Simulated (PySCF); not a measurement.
# Run report: C18H19O3P, NMR shielding calculation

The run: NMR shielding calculation of C18H19O3P. Method and program: GIAO PBE0/pcSseg-1 NMR shielding, non-relativistic, IEF-PCM chloroform (PySCF 2.14.0).

The geometry comes from this level: PBE0-D3(BJ)/def2-SVP. Figures and captions count atoms from 1; the log counts them from 0 in places.

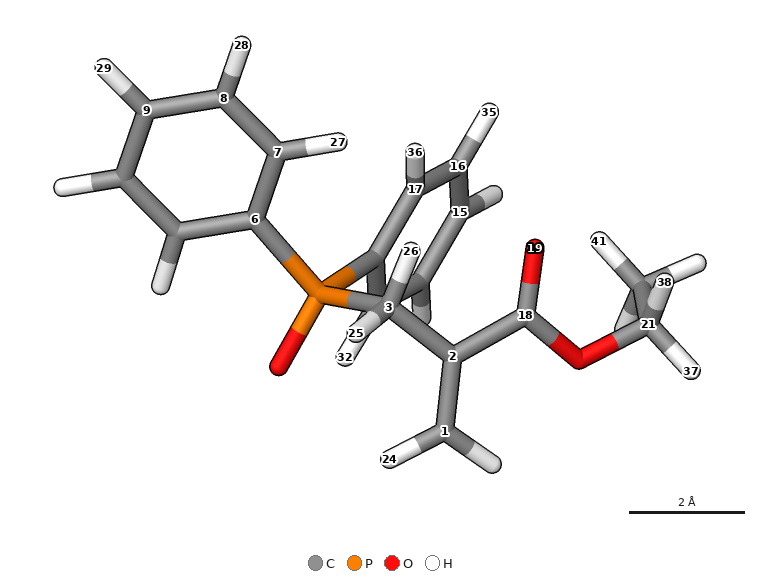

The structure (stick view, seen at a tilt; atoms are numbered from 1 in the order of the input). Bond lengths as drawn: C–C 1.34 to 1.51 Å, C–H 1.09 to 1.10 Å, C–O 1.21 to 1.43 Å, C–P 1.82 to 1.83 Å and O–P 1.50 Å.

### Results in brief

| quantity | value |
| --- | --- |
| outcome | converged |
| total energy | −1263.107212 hartree |
| HOMO | −7.41 eV |
| LUMO | −1.43 eV |
| dipole moment | 3.60 D |
| isotropic shielding, C | 13.0 to 168.8 ppm |
| isotropic shielding, P | 307.6 ppm |
| isotropic shielding, O | −67.6 to 274.9 ppm |
| isotropic shielding, H | 22.8 to 30.8 ppm |
| hardware | 4 CPU threads, shared host |
| wall time | 18 s (CPU time 59 s) |
| peak memory | 2.6 GiB |

### Input file
```
{"job": {"kind": "nmr", "xc": "PBE0", "basis": "pcSseg-1", "pop": false, "solvent": "chloroform"}, "charge": 0, "multiplicity": 1}
C      1.846648    -0.234866    -2.722726
C      1.800961    -0.513242    -1.412703
C      0.924476    -1.579838    -0.829466
P     -0.825452    -1.051129    -0.959019
O     -1.314666    -0.983538    -2.378937
C     -1.785655    -2.220065     0.044208
C     -1.390285    -2.680051     1.305709
C     -2.200858    -3.569674     2.006663
C     -3.403901    -4.005280     1.450683
C     -3.794966    -3.556653     0.190071
C     -2.987501    -2.667360    -0.515185
C     -0.897145     0.574944    -0.147123
C     -1.270006     1.650201    -0.959690
C     -1.319530     2.937863    -0.428702
C     -1.002204     3.152809     0.911269
C     -0.631780     2.080261     1.723872
C     -0.576716     0.793088     1.197041
C      2.541981     0.305699    -0.412692
O      2.530900     0.072559     0.774457
O      3.210197     1.322162    -0.957781
C      3.875462     2.211302    -0.061773
C      2.921807     3.246457     0.489356
H      2.461538     0.587087    -3.092292
H      1.249115    -0.809731    -3.434187
H      0.981517    -2.522012    -1.395485
H      1.201739    -1.769618     0.216375
H     -0.444015    -2.356490     1.746978
H     -1.889917    -3.929068     2.990362
H     -4.037187    -4.704173     2.002539
H     -4.733192    -3.904496    -0.248823
H     -3.263270    -2.309785    -1.510660
H     -1.517675     1.449607    -2.005313
H     -1.610000     3.777583    -1.064613
H     -1.042128     4.162457     1.327566
H     -0.380227     2.248104     2.773655
H     -0.269401    -0.035066     1.838356
H      4.670891     2.673913    -0.662680
H      4.334021     1.625845     0.749120
H      2.437095     3.805390    -0.324774
H      3.466545     3.960262     1.125616
H      2.138499     2.769021     1.094672
```

The first line tells a small driver script what to run in PySCF; the rest is the geometry in Å.

Launched with:
```bash
OMP_NUM_THREADS=4 python <driver script> task.json out
```

### Output
```
start: PBE on a coarse grid of 34078 points
cycle   1  E = -1262.3430231728  dE =  3.245e+00  |g| = 1.511e+00  |ddm| = 6.555e+00
cycle   2  E = -1260.1253187044  dE =  2.218e+00  |g| = 3.482e+00  |ddm| = 6.627e+00
cycle   3  E = -1262.6485965833  dE = -2.523e+00  |g| = 8.228e-01  |ddm| = 6.072e+00
cycle   4  E = -1262.7975821470  dE = -1.490e-01  |g| = 1.982e-01  |ddm| = 1.018e+00
cycle   5  E = -1262.7987749639  dE = -1.193e-03  |g| = 1.734e-01  |ddm| = 2.743e-01
cycle   6  E = -1262.8053032625  dE = -6.528e-03  |g| = 3.697e-02  |ddm| = 1.648e-01
cycle   7  E = -1262.8055526669  dE = -2.494e-04  |g| = 1.917e-02  |ddm| = 5.311e-02
cycle   8  E = -1262.8056221827  dE = -6.952e-05  |g| = 4.912e-03  |ddm| = 2.143e-02
final grid: 310321 points
cycle   9  E = -1263.1055293176  dE = -1.347e-02  |g| = 8.842e-02  |ddm| = 6.551e-01
cycle  10  E = -1263.1032417915  dE =  2.288e-03  |g| = 1.432e-01  |ddm| = 2.139e-01
cycle  11  E = -1263.1071337737  dE = -3.892e-03  |g| = 1.974e-02  |ddm| = 1.472e-01
cycle  12  E = -1263.1072051636  dE = -7.139e-05  |g| = 6.206e-03  |ddm| = 2.148e-02
cycle  13  E = -1263.1072102323  dE = -5.069e-06  |g| = 1.858e-03  |ddm| = 6.395e-03
cycle  14  E = -1263.1072110687  dE = -8.364e-07  |g| = 5.044e-04  |ddm| = 2.408e-03
cycle  15  E = -1263.1072109249  dE =  1.438e-07  |g| = 1.677e-04  |ddm| = 5.920e-04
cycle  16  E = -1263.1072122968  dE = -1.372e-06  |g| = 4.943e-05  |ddm| = 1.878e-04
converged SCF energy = -1263.1072122968

GIAO shielding tensors (ppm)
atom      isotropic    diamagn.    paramagn.     s11        s22        s33       span
  0 C       42.585     254.272    -211.687    -79.022     42.269    164.507    243.529
  1 C       47.355     267.452    -220.097    -62.273     62.599    141.739    204.012
  2 C      150.973     260.309    -109.337    136.880    151.042    164.996     28.117
  3 P      307.647     971.654    -664.006    216.493    251.533    454.917    238.425
  4 O      274.948     400.543    -125.596    175.198    312.689    336.956    161.758
  5 C       44.958     269.171    -224.214    -43.916     15.116    163.673    207.589
  6 C       49.267     253.938    -204.671    -58.270     30.988    175.085    233.355
  7 C       50.124     252.569    -202.445    -61.064     34.578    176.859    237.924
  8 C       46.283     254.162    -207.879    -65.314     27.573    176.590    241.904
  9 C       49.927     253.805    -203.879    -60.048     32.703    177.125    237.174
 10 C       45.826     246.015    -200.189    -69.110     23.913    182.674    251.784
 11 C       47.187     274.813    -227.626    -43.009     19.641    164.929    207.937
 12 C       44.542     253.358    -208.816    -72.717     21.466    184.878    257.595
 13 C       51.334     257.340    -206.006    -58.158     34.129    178.029    236.187
 14 C       46.512     257.379    -210.868    -65.362     27.064    177.833    243.195
 15 C       50.533     257.278    -206.745    -60.774     33.773    178.598    239.372
 16 C       46.826     257.553    -210.727    -61.467     22.024    179.920    241.387
 17 C       13.042     258.494    -245.452    -79.183     42.708     75.602    154.785
 18 O      -67.587     409.952    -477.539   -337.222   -209.197    343.660    680.882
 19 O      132.345     405.003    -272.658    -42.780    184.115    255.700    298.480
 20 C      123.031     242.292    -119.261     82.558    120.476    166.060     83.502
 21 C      168.767     250.670     -81.903    149.372    173.881    183.048     33.675
 22 H       24.363      32.806      -8.443     21.601     22.785     28.703      7.102
 23 H       24.403      33.038      -8.635     19.891     22.737     30.581     10.689
 24 H       28.618      33.467      -4.849     24.759     27.251     33.844      9.085
 25 H       27.111      36.521      -9.410     22.967     26.926     31.440      8.473
 26 H       23.020      35.962     -12.942     18.354     21.611     29.095     10.741
 27 H       23.408      29.728      -6.320     19.454     23.709     27.062      7.608
 28 H       23.426      25.474      -2.048     19.715     24.525     26.037      6.322
 29 H       23.449      26.644      -3.196     19.355     24.257     26.734      7.379
 30 H       22.792      33.211     -10.419     17.221     21.122     30.033     12.812
 31 H       23.015      37.116     -14.100     18.304     21.217     29.525     11.222
 32 H       23.625      31.224      -7.600     19.979     24.483     26.411      6.432
 33 H       23.632      30.218      -6.585     20.640     24.445     25.813      5.173
 34 H       23.694      32.910      -9.216     20.507     23.649     26.926      6.419
 35 H       23.337      38.543     -15.206     18.990     22.278     28.743      9.752
 36 H       27.672      25.557       2.115     21.899     26.819     34.299     12.401
 37 H       26.804      28.503      -1.699     22.848     25.942     31.623      8.776
 38 H       30.805      31.719      -0.913     27.273     30.379     34.764      7.491
 39 H       30.600      26.519       4.081     26.074     27.698     38.029     11.956
 40 H       30.704      35.099      -4.395     25.331     28.821     37.960     12.629
```

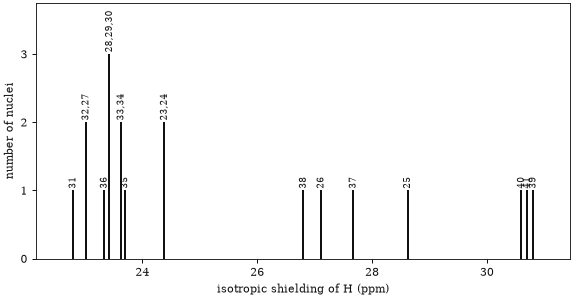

Isotropic shieldings of the hydrogen nuclei in this fixed geometry, labelled by atom number; shielding grows to the right, so chemical shift grows to the left. The least shielded is H31 (22.8 ppm), the most shielded H39 (30.8 ppm).

Hardware used: 4 threads of AMD EPYC 9R45. The machine was shared with other jobs.
